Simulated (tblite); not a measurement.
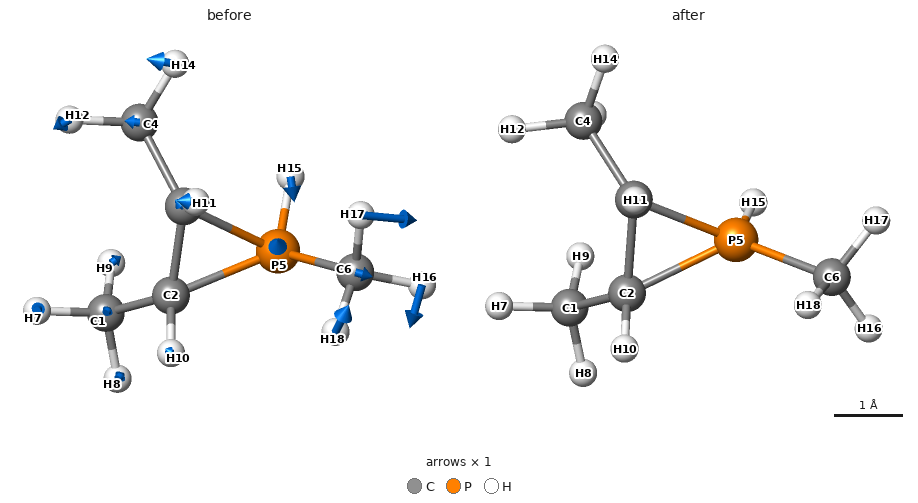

The structure of C5H12P (charge +1) before (left) and after (right) a relaxation, at one scale. The blue arrows give the displacements, at their true length.

The picture is a ball-and-stick view, seen at a tilt.

Computed with GFN2-xTB geometry optimisation, gas phase (tblite). 

**What changed between the two?**

The largest move after the best rigid fit is that of an H atom, 0.98 Å. By element the largest moves are H 0.98 Å, P 0.39 Å, C 0.27 Å. Near-neighbour distances that change, for instance: C–C 1.476 → 1.545 Å, C–P 1.876 → 1.814 Å, H–P 1.419 → 1.372 Å, C–P 1.780 → 1.814 Å. Among the angles between lasting bonds that change: C–P–C 97.6° → 122.3°, C–P–H 99.1° → 113.9°, C–P–C 109.5° → 122.4°. Over 108 geometry steps the energy falls by 10.1 kcal/mol. Cost: 1 s on 1 thread of Arm Neoverse N1 (shared host).
